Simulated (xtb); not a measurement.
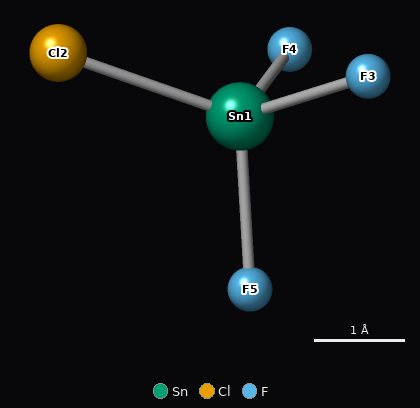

Fig. 1: The structure as given in the input (ball-and-stick view, seen at a tilt; atoms are numbered from 1 in the order of the input). Sticks mark near contacts. Bond lengths as drawn: Cl–Sn 2.25 Å and F–Sn 1.95 Å.

**SnClF₃: geometry relaxation (part 1 of 5)**

The run: geometry relaxation of SnClF₃, multiplicity 3, SMILES [F][Sn]([F])([F])[Cl]. Method and program: GFN2-xTB (xtb 6.7.1).

The geometry comes from this level: GFN2-xTB.

**Input file (in.coord)**
```
$coord angs
     0.0001300    -0.0000900     0.0159600  Sn
     0.0120800    -0.0195500     2.2699000  Cl
     1.7825100     0.0104200    -0.7722900  F
    -0.9017700     1.5528400    -0.7436700  F
    -0.8929500    -1.5436200    -0.7699100  F
$end
```

**File xtb.inp**
```
$chrg 0
$spin 2
$opt
   hessian=lindh
   engine=rf
$end
```

Run as:
```bash
xtb in.coord --input xtb.inp --json --dipole -o tight > in.out 2> xtb.err
```

**The program's output**
```
* xtb version 6.7.1
   ID    Z sym.   atoms
    1   50 Sn     1
    2   17 Cl     2
    3    9 F      3-5

           -------------------------------------------------
          |                Calculation Setup                |
           -------------------------------------------------

          program call               : xtb in.coord --input xtb.inp --json --dipole -o tight
          coordinate file            : in.coord
          omp threads                :                     1

           -------------------------------------------------
          |                 G F N 2 - x T B                 |
           -------------------------------------------------

      * Hamiltonian:
        H0-scaling (s, p, d)           1.850000    2.230000    2.230000
        zeta-weighting                 0.500000
      * Dispersion:
        s8                             2.700000
        a1                             0.520000
        a2                             5.000000
        s9                             5.000000
      * Repulsion:
        kExp                           1.500000    1.000000
        rExp                           1.000000
      * Coulomb:
        alpha                          2.000000
        third order                    shell-resolved
        anisotropic                    true
        a3                             3.000000
        a5                             4.000000
        cn-shift                       1.200000
        cn-exp                         4.000000
        max-rad                        5.000000

          ...................................................
          :                      SETUP                      :
          :.................................................:
          :  # basis functions                  32          :
          :  # atomic orbitals                  30          :
          :  # shells                           12          :
          :  # electrons                        32          :
          :  max. iterations                   250          :
          :  Hamiltonian                  GFN2-xTB          :
          :  restarted?                      false          :
          :  GBSA solvation                  false          :
          :  PC potential                    false          :
          :  electronic temp.          300.0000000     K    :
          :  accuracy                    1.0000000          :
          :  -> integral cutoff          0.2500000E+02      :
          :  -> integral neglect         0.1000000E-07      :
          :  -> SCF convergence          0.1000000E-05 Eh   :
          :  -> wf. convergence          0.1000000E-03 e    :
          :  Broyden damping             0.4000000          :
          :  net charge                          0          :
          :  unpaired electrons                  2          :
          ...................................................

 iter      E             dE          RMSdq      gap      omega  full diag
   1    -16.7416093 -0.167416E+02  0.206E+01    1.70       0.0  T
   2    -17.0008492 -0.259240E+00  0.221E+01    0.82       1.0  T
   3    -20.4589561 -0.345811E+01  0.825E+00    8.04       1.0  T
   4    -20.6564634 -0.197507E+00  0.773E+00    7.41       1.0  T
   5    -20.6947142 -0.382508E-01  0.521E+00    7.69       1.0  T
   6    -20.6557867  0.389275E-01  0.509E+00    7.28       1.0  T
   7    -20.6971447 -0.413580E-01  0.483E+00    6.85       1.0  T
   8    -20.7914603 -0.943155E-01  0.314E+00    6.79       1.0  T
   9    -20.7825015  0.895881E-02  0.313E+00    6.75       1.0  T
  10    -20.6681914  0.114310E+00  0.506E+00    6.56       1.0  T
  11    -20.7115386 -0.433472E-01  0.429E+00    6.60       1.0  T
  12    -20.7902799 -0.787413E-01  0.284E+00    6.60       1.0  T
  13    -20.7738178  0.164621E-01  0.317E+00    6.73       1.0  T
  14    -20.7949515 -0.211337E-01  0.259E+00    6.81       1.0  T
  15    -20.8146588 -0.197073E-01  0.158E+00    6.89       1.0  T
  16    -20.8156320 -0.973195E-03  0.158E+00    6.90       1.0  T
  17    -20.8180921 -0.246017E-02  0.142E+00    6.90       1.0  T
  18    -20.8222217 -0.412961E-02  0.101E+00    6.89       1.0  T
  19    -20.8238107 -0.158896E-02  0.629E-01    6.91       1.0  T
  20    -20.8246184 -0.807722E-03  0.455E-01    6.91       1.0  T
  21    -20.8233961  0.122230E-02  0.492E-01    6.90       1.0  T
  22    -20.8234602 -0.640392E-04  0.481E-01    6.90       1.0  T
  23    -20.8245491 -0.108891E-02  0.296E-01    6.90       1.0  T
  24    -20.8249133 -0.364248E-03  0.192E-01    6.90       1.0  T
  25    -20.8250733 -0.160023E-03  0.136E-01    6.90       1.0  T
  26    -20.8251485 -0.751184E-04  0.934E-02    6.90       1.0  T
  27    -20.8251925 -0.440606E-04  0.408E-02    6.90       1.1  T
  28    -20.8251948 -0.231119E-05  0.322E-02    6.90       1.4  T
  29    -20.8251993 -0.451070E-05  0.208E-02    6.90       2.2  T
  30    -20.8251992  0.142194E-06  0.245E-02    6.90       1.8  T
  31    -20.8252011 -0.185047E-05  0.129E-02    6.90       3.5  T
  32    -20.8252015 -0.464499E-06  0.656E-03    6.90       6.8  T
  33    -20.8252016 -0.130950E-06  0.180E-03    6.90      24.9  T
  34    -20.8252016  0.167624E-07  0.178E-03    6.90      25.1  T
  35    -20.8252016 -0.157092E-07  0.712E-04    6.90      62.8  T
  36    -20.8252017 -0.307796E-08  0.206E-04    6.90     217.1  T

   *** convergence criteria satisfied after 36 iterations ***

         #    Occupation            Energy/Eh            Energy/eV
      -------------------------------------------------------------
         1        2.0000           -1.1193081             -30.4579
       ...           ...                  ...                  ...
        11        1.9709           -0.5217727             -14.1982
        12        1.9119           -0.5206600             -14.1679
        13        1.9076           -0.5206105             -14.1665
        14        1.9071           -0.5206047             -14.1664
        15        1.6518           -0.5190352             -14.1237
        16        1.6507           -0.5190308             -14.1235
        17        1.0000           -0.3957949             -10.7701 (HOMO)
        18                         -0.1420830              -3.8663 (LUMO)
        19                         -0.1420149              -3.8644
        20                         -0.1087555              -2.9594
        21                         -0.1046968              -2.8489
        22                         -0.1046269              -2.8470
       ...                                ...                  ...
        30                          0.4954061              13.4807
      -------------------------------------------------------------
                  HL-Gap            0.2537119 Eh            6.9039 eV
             Fermi-level           -0.3936893 Eh          -10.7128 eV

 transition dipole moment (au) for excitation:          16          17
     X       Y       Z
   0.1461  -0.3426  -0.0023  total (au/Debye):    0.372   0.947
 dE (eV)             :    3.353
 oscillator strength :  0.16119E-01

 SCC (total)                   0 d,  0 h,  0 min,  0.010 sec
 SCC setup                      ...        0 min,  0.000 sec (  0.791%)
 Dispersion                     ...        0 min,  0.000 sec (  0.298%)
 classical contributions        ...        0 min,  0.000 sec (  0.140%)
 integral evaluation            ...        0 min,  0.001 sec (  7.802%)
 iterations                     ...        0 min,  0.007 sec ( 68.204%)
 molecular gradient             ...        0 min,  0.001 sec ( 11.909%)
 printout                       ...        0 min,  0.001 sec ( 10.747%)

         :::::::::::::::::::::::::::::::::::::::::::::::::::::
         ::                     SUMMARY                     ::
         :::::::::::::::::::::::::::::::::::::::::::::::::::::
         :: total energy             -20.819092731592 Eh    ::
         :: gradient norm              0.133410298064 Eh/a0 ::
         :: HOMO-LUMO gap              6.903853397370 eV    ::
         ::.................................................::
         :: SCC energy               -20.825200180358 Eh    ::
         :: -> isotropic ES           -0.003653696772 Eh    ::
         :: -> anisotropic ES         -0.000410306967 Eh    ::
         :: -> anisotropic XC         -0.005869790519 Eh    ::
         :: -> dispersion             -0.003220468279 Eh    ::
         :: repulsion energy           0.006107448766 Eh    ::
         :: add. restraining           0.000000000000 Eh    ::
         :: total charge               0.000000000000 e     ::
         :::::::::::::::::::::::::::::::::::::::::::::::::::::

      -----------------------------------------------------------
     |                   =====================                   |
     |                        A N C O P T                        |
     |                   =====================                   |
     |               Approximate Normal Coordinate               |
     |                Rational Function Optimizer                |
      -----------------------------------------------------------
      -----------------------------------------------------------
     |                   =====================                   |
     |                        A N C O P T                        |
     |                   =====================                   |
     |               Approximate Normal Coordinate               |
     |                Rational Function Optimizer                |
      -----------------------------------------------------------

          ...................................................
          :                      SETUP                      :
          :.................................................:
          :   optimization level             tight          :
          :   max. optcycles                   200          :
          :   ANC micro-cycles                  20          :
          :   degrees of freedom                 9          :
          :.................................................:
          :   RF solver                   davidson          :
          :   write xtbopt.log                true          :
          :   linear?                        false          :
          :   energy convergence         0.1000000E-05 Eh   :
          :   grad. convergence          0.8000000E-03 Eh/α :
          :   maxmium RF displ.          1.0000000          :
          :   Hlow (freq-cutoff)         0.1000000E-01      :
          :   Hmax (freq-cutoff)         5.0000000          :
          :   S6 in model hess.         20.0000000          :
          ...................................................

generating ANC from exact Hessian ...
Using Lindh-Hessian (2007)
 Shifting diagonal of input Hessian by    0.0000000000000000
 Lowest  eigenvalues of input Hessian
    0.000000    0.000000    0.000000    0.000000    0.000000    0.000000
    0.036629    0.036683    0.053108    0.053137    0.061470    0.473645
    1.039071    1.039718    1.163671
 Highest eigenvalues
    0.053137    0.061470    0.473645    1.039071    1.039718    1.163671

........................................................................
.............................. CYCLE    1 ..............................
........................................................................

 iter      E             dE          RMSdq      gap      omega  full diag
   1    -20.8252017 -0.208252E+02  0.106E-04    6.90       0.0  T
   2    -20.8252016  0.106950E-07  0.143E-03    6.90      31.3  T
   3    -20.8252017 -0.106480E-07  0.132E-04    6.90     337.5  T
   4    -20.8252017  0.490203E-10  0.150E-04    6.90     298.2  T
     SCC iter.                  ...        0 min,  0.001 sec
     gradient                   ...        0 min,  0.001 sec
 * total energy  :   -20.8190927 Eh     change       -0.7166179E-10 Eh
   gradient norm :     0.1334103 Eh/α   predicted     0.0000000E+00 (-100.00%)
   displ. norm   :     0.2665547 α      lambda       -0.3512278E-01
   maximum displ.:     0.2616559 α      in ANC's #6, #5, #9, ...

........................................................................
.............................. CYCLE    2 ..............................
........................................................................

 iter      E             dE          RMSdq      gap      omega  full diag
   1    -20.8475954 -0.208476E+02  0.932E-01    7.27       0.0  T
   2    -20.7778790  0.697164E-01  0.351E+00    7.32       1.0  T
   3    -20.8462638 -0.683848E-01  0.107E+00    7.31       1.0  T
   4    -20.8513940 -0.513022E-02  0.314E-01    7.32       1.0  T
   5    -20.8417116  0.968242E-02  0.116E+00    7.28       1.0  T
   6    -20.8497770 -0.806532E-02  0.500E-01    7.28       1.0  T
   7    -20.8480400  0.173698E-02  0.708E-01    7.32       1.0  T
   8    -20.8512992 -0.325922E-02  0.215E-01    7.33       1.0  T
   9    -20.8514317 -0.132553E-03  0.183E-01    7.34       1.0  T
  10    -20.8513953  0.364465E-04  0.159E-01    7.33       1.0  T
  11    -20.8514709 -0.756320E-04  0.123E-01    7.33       1.0  T
  12    -20.8515588 -0.878913E-04  0.526E-02    7.33       1.0  T
  13    -20.8515646 -0.578446E-05  0.361E-02    7.33       1.2  T
  14    -20.8515712 -0.655018E-05  0.126E-02    7.33       3.6  T
  15    -20.8515715 -0.303164E-06  0.971E-03    7.33       4.6  T
  16    -20.8515719 -0.474614E-06  0.715E-04    7.33      62.5  T
  17    -20.8515719 -0.173580E-08  0.441E-04    7.33     101.5  T
     SCC iter.                  ...        0 min,  0.003 sec
     gradient                   ...        0 min,  0.001 sec
 * total energy  :   -20.8483698 Eh     change       -0.2927702E-01 Eh
   gradient norm :     0.0903494 Eh/α   predicted    -0.1880915E-01 ( -35.75%)
   displ. norm   :     0.4608702 α      lambda       -0.4063680E-01
   maximum displ.:     0.4421540 α      in ANC's #6, #5, #9, ...

........................................................................
.............................. CYCLE    3 ..............................
........................................................................
```

The xtb run behind this (5 atoms in its input) took 0.14 s of wall time on one thread of Intel Xeon Platinum 8375C (Ice Lake). The host was shared with other jobs.
